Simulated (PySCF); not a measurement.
Geometry relaxation, with input and output: AlH₂Cl

- system: AlH₂Cl
- method: RKS PBE0-D4/def2-TZVP, density fitting (PySCF 2.14.0)

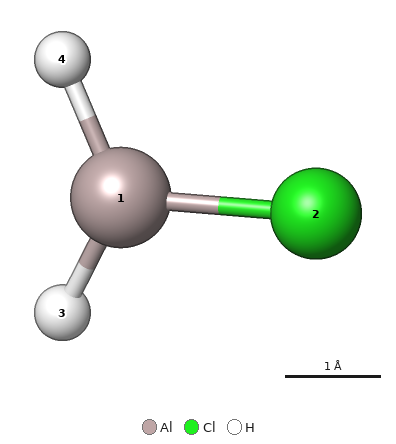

Figure 1. The starting structure (ball-and-stick view, seen at an oblique angle; atoms are numbered from 1 in the order of the input). Sticks mark near contacts. Bond lengths as drawn: Al–Cl 2.13 Å and Al–H 1.58 Å.

## Summary

```json
{"quantity": "outcome", "value": "converged"}
{"quantity": "total energy", "value": "−19146.8482 eV"}
{"quantity": "largest force (length of the vector) at the end", "value": "0.005 eV/Å"}
{"quantity": "hardware", "value": "4 threads of INTEL XEON PLATINUM @ 2.10GHz, 23 GiB of memory available, shared host"}
{"quantity": "wall time", "value": "10 s (CPU time 32 s)"}
{"quantity": "peak memory", "value": "0.85 GiB"}
```

## The input
```python
import json, numpy as np
from pyscf import gto, scf, dft, mp, cc
EV, BOHR = 27.211386245988, 0.529177210903
mol = gto.M(atom="""
Al -0.685123 -0.303949 -0.506987
Cl 0.796302 0.642822 -1.713425
H -0.641439 -1.880174 -0.451840
H -1.949406 0.565356 -0.138991
""", basis="def2-tzvp", charge=0, spin=0, max_memory=7225, verbose=0)
def mean_field(mol, dm=None):
    mf = dft.RKS(mol, xc="pbe0").density_fit()
    mf.conv_tol = 1e-9; mf.grids.level = 4
    mf.kernel(dm0=dm)
    if not mf.converged: mf = mf.newton().run(mf.mo_coeff, mf.mo_occ)
    assert mf.converged
    return mf
def d4(mol):
    from pyscf.dispersion.dftd4 import DFTD4Dispersion
    real = gto.M(atom=[(mol.atom_pure_symbol(i), mol.atom_coord(i)) for i in range(4)], unit='B', charge=mol.charge, spin=None, basis='def2-svp', verbose=0)
    r = DFTD4Dispersion(real, xc="pbe0", atm=True).get_dispersion(grad=True); return r["energy"], r["gradient"]
def energy_and_gradient(mol, dm=None):
    mf = mean_field(mol, dm); e, g = d4(mol)
    return mf, (mf.e_tot + e) * EV, (mf.nuc_grad_method().kernel()[:4] + g) * EV / BOHR
out = {}
# rational-function steps on a BFGS-updated Hessian; the first Hessian (eV/A^2) comes from GFN2-xTB
H = np.load("h0.npy"); x = mol.atom_coords(unit="A").ravel(); dm = old = None; trust = 0.2; steps = []
for it in range(90):
    mol.set_geom_(x.reshape(-1, 3), unit="A"); mf, e, g = energy_and_gradient(mol, dm); g = g.ravel(); dm = mf.make_rdm1()
    print(f"relax step {it + 1}: E = {e:.6f} eV, largest force component {abs(g).max():.4f} eV/A", flush=True); steps.append([e, x.reshape(-1, 3).tolist(), (-g).reshape(-1, 3).tolist()])
    if abs(g).max() < 0.008: out['converged'] = True; break
    if old is not None:
        s, z = x - old[0], g - old[1]
        if s @ z > 1e-8: H = H + np.outer(z, z) / (s @ z) - np.outer(H @ s, H @ s) / (s @ H @ s)
        trust = max(0.03, trust / 2) if e > old[2] + 1e-4 else min(0.35, trust * 1.3)
    w, V = np.linalg.eigh(H); w = np.maximum(abs(w), 0.08); f = V.T @ g; M = np.diag(np.append(w, 0.0)); M[-1, :-1] = M[:-1, -1] = f
    dx = V @ (-f / (w - np.linalg.eigvalsh(M)[0])); big = np.linalg.norm(dx.reshape(-1, 3), axis=1).max(); dx *= min(1, trust / big)
    old = (x, g, e); x = x + dx
out.update(energy=e, forces=steps[-1][2], positions=steps[-1][1], steps=steps)
out['s2'] = mf.spin_square()[0]; out['nelec'] = mol.nelec
print(f"Total energy {out['energy']:.6f} eV, <S^2> {out['s2']:.4f}")
json.dump(out, open("out.json", "w"), default=float)
```

Command:
```bash
OMP_NUM_THREADS=4 python run.py
```

## What the program printed
```
relax step 1: E = -19146.778578 eV, largest force component 0.8895 eV/A
relax step 2: E = -19146.843144 eV, largest force component 0.2864 eV/A
relax step 3: E = -19146.841235 eV, largest force component 0.3960 eV/A
relax step 4: E = -19146.847921 eV, largest force component 0.0611 eV/A
relax step 5: E = -19146.848124 eV, largest force component 0.0306 eV/A
relax step 6: E = -19146.848236 eV, largest force component 0.0033 eV/A
```

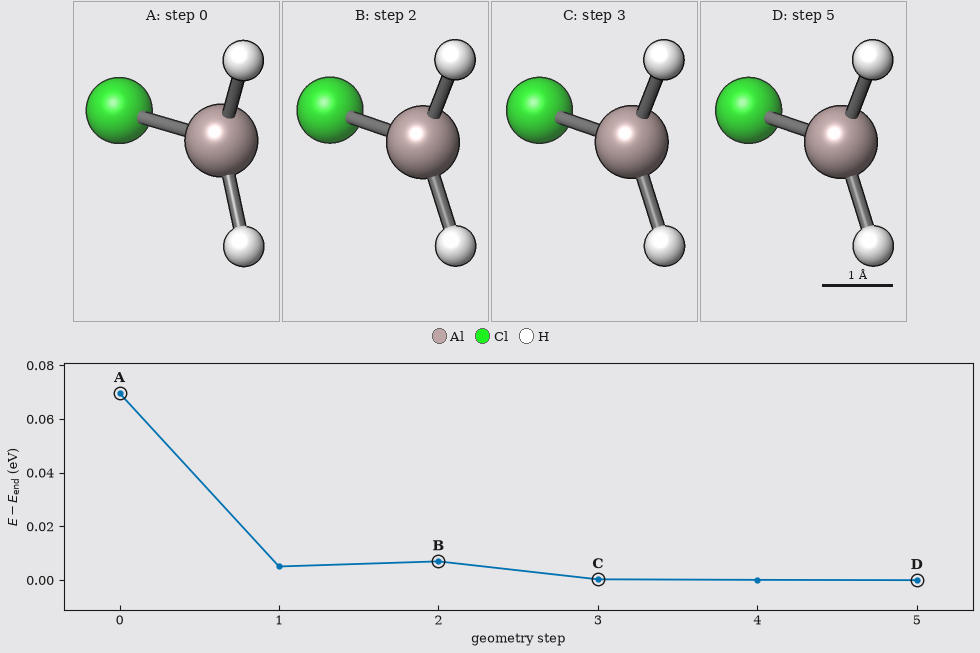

Figure 2. Frames of the relaxation (ball-and-stick view, seen at a tilt) above the curves, on which the letters mark them (the first geometry is step 0 here and step 1 in the log).

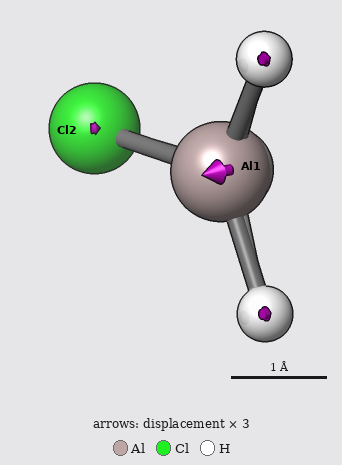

Figure 3. Start (faint) and end (solid) with the displacements as pink arrows, magnified 3 times (ball-and-stick view, seen at a tilt). The two geometries are laid on each other by the best rigid fit. The atom that moves furthest after the best rigid fit is Al1 (0.13 Å). Largest moves by element: Al 0.13 Å, H 0.05 Å, Cl 0.04 Å. Among the contacts that change: Al1–Cl2 2.132 → 2.097 Å. Over 5 geometry steps the energy falls by 0.070 eV. Largest force component: 0.89 eV/Å at the start, 0.0033 eV/Å at the end. (Atoms are counted from 1 in the order of the input.)

```
Total energy -19146.848236 eV, <S^2> 0.0000
```

## Trajectory as extended XYZ (Å, eV, eV/Å), 6 frames, from step=1 to step=6
```
4
Properties=species:S:1:pos:R:3:forces:R:3 step=1 energy=-19146.77858
Al   -0.6851   -0.3039   -0.5070   -0.0097   0.1092  -0.8895
Cl    0.7963    0.6428   -1.7134   -0.2540  -0.1913   0.4326
H    -0.6414   -1.8802   -0.4518    0.1290   0.0461   0.2291
H    -1.9494    0.5654   -0.1390    0.1345   0.0359   0.2278
4
Properties=species:S:1:pos:R:3:forces:R:3 step=2 energy=-19146.84314
Al   -0.7213   -0.3112   -0.6016   -0.2864  -0.1558   0.0186
Cl    0.7882    0.6337   -1.6772    0.2241   0.1338  -0.1116
H    -0.6183   -1.8752   -0.4229    0.0202   0.0316   0.0492
H    -1.9293    0.5760   -0.1094    0.0423  -0.0099   0.0439
4
Properties=species:S:1:pos:R:3:forces:R:3 step=3 energy=-19146.84123
Al   -0.7572   -0.3267   -0.6371    0.3960   0.2315  -0.1540
Cl    0.8865    0.6672   -1.5486   -0.3404  -0.2033   0.1715
H    -0.6497   -1.8855   -0.4688   -0.0109  -0.0464  -0.0129
H    -1.9584    0.5653   -0.1561   -0.0450   0.0182  -0.0048
4
Properties=species:S:1:pos:R:3:forces:R:3 step=4 energy=-19146.84792
Al   -0.7411   -0.3194   -0.6280    0.0498   0.0272   0.0005
Cl    0.8179    0.6447   -1.6567   -0.0611  -0.0370   0.0321
H    -0.6235   -1.8779   -0.4197   -0.0019   0.0188  -0.0143
H    -1.9323    0.5726   -0.1066    0.0134  -0.0092  -0.0181
4
Properties=species:S:1:pos:R:3:forces:R:3 step=5 energy=-19146.84812
Al   -0.7384   -0.3194   -0.6208    0.0176   0.0110  -0.0292
Cl    0.8199    0.6422   -1.6432    0.0052   0.0026   0.0015
H    -0.6256   -1.8766   -0.4274    0.0016  -0.0306   0.0108
H    -1.9325    0.5715   -0.1162   -0.0243   0.0168   0.0171
4
Properties=species:S:1:pos:R:3:forces:R:3 step=6 energy=-19146.84824
Al   -0.7381   -0.3197   -0.6225    0.0012   0.0033  -0.0028
Cl    0.8191    0.6409   -1.6478   -0.0013  -0.0012   0.0016
H    -0.6249   -1.8784   -0.4237   -0.0007  -0.0006   0.0011
H    -1.9314    0.5730   -0.1113    0.0009  -0.0018   0.0004
```

Hardware: 4 threads of Intel Xeon Platinum 8581C. The machine was shared with other jobs.
